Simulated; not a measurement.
# Pb on the In site in InP: how the atoms around it move

Pb on the In site in InP, a crystal with space group F4̄3m: charge state −1, in a supercell of 54 atoms. The atoms were relaxed with r²SCAN.

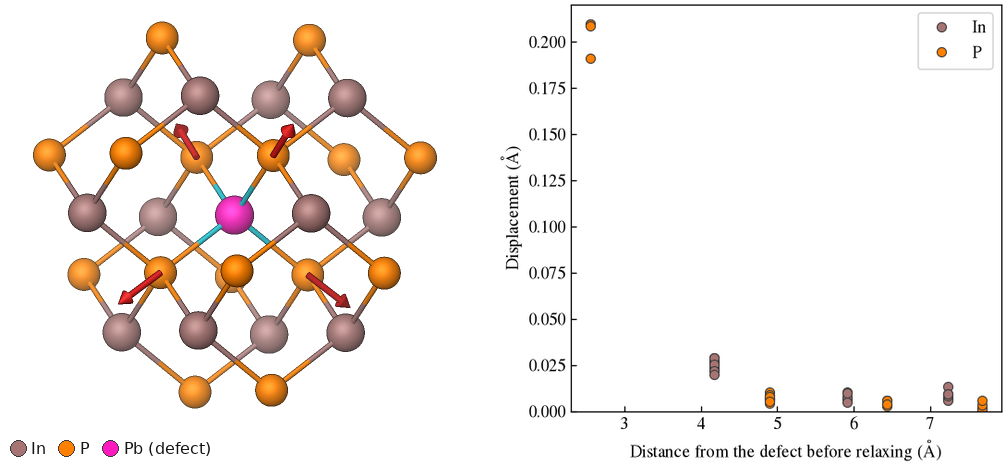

Left: the surroundings of the defect before relaxing, with arrows 7 times as long as the displacements. Right: how far each other atom moves.

The nearest neighbours of the Pb atom are four P. Their distance from it grows from 2.56 to 2.76 Å on average. The largest displacement of another atom is 0.21 Å; beyond 6.3 Å, half the shortest distance between a defect and its periodic image, no atom moves by more than 0.02 Å.

Run time: 4 min on 8 threads of Arm Neoverse V2, shared host (relaxation of atoms, r2SCAN, In26P27Pb, 54 atoms, charge -1, k-mesh 2×2×2, cutoff 500 eV).
